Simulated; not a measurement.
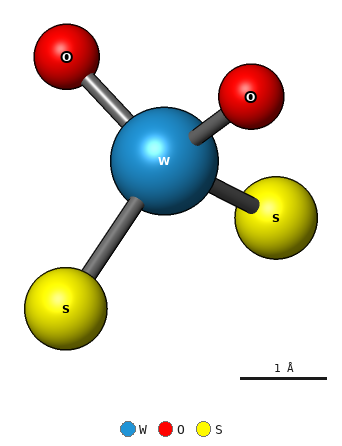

Fig. 1: The input geometry (ball-and-stick view, seen at a tilt). Sticks mark near contacts. Bond lengths as drawn: O–W 1.78 Å and S–W 2.29 Å.

# Single-point calculation, with input and output: WS2O2 (charge −2)

WS2O2, charge −2, set up with RKS SPW92/def2-TZVPP.

The geometry comes from this level: PBE-D4/def2-SVPD.

### The input
```yaml
crystal:
  periodic: [false, false, false]
  atoms:
    - {symbol: W, position_ang: [0.072508, -0.000271, 0.050645]}
    - {symbol: O, position_ang: [0.113942, -0.016097, 1.825113]}
    - {symbol: O, position_ang: [1.752773, 0.007712, -0.521498]}
    - {symbol: S, position_ang: [-0.972880, 1.911467, -0.660377]}
    - {symbol: S, position_ang: [-0.966344, -1.902811, -0.693883]}
basis:
  gaussian: {orbitals: def2-TZVPP}
total_charge: -2
hamiltonian: {xc: {name: SPW92}}
scf: {max_iter: 3}
```

Run on 4 threads of Arm Neoverse V1, 95 GiB of memory available, shared host.

Run as:
```bash
dft run in.yaml --threads 4 --pin off --events-out ev --progress --plain --max-ram 3916MiB
```

### The program's output
```
Error: invalid value for `basis.gaussian`: such a run doesn't read scf.max_iter; remove what it names
```

### Outcome

| quantity | value |
| --- | --- |
| outcome | refused by the program |

### What went wrong

A setting was made wrong on purpose: key. The program refused the input: “invalid value for `basis.gaussian`: such a run doesn't read scf.max_iter; remove what it names” A multiply charged ion in the gas phase: its levels are not those in solution or in a crystal.

The run behind this (5 atoms in its input) lasted 0.05 s of wall time on 4 threads of Arm Neoverse V1. The machine was shared with other jobs. The program was a development build.
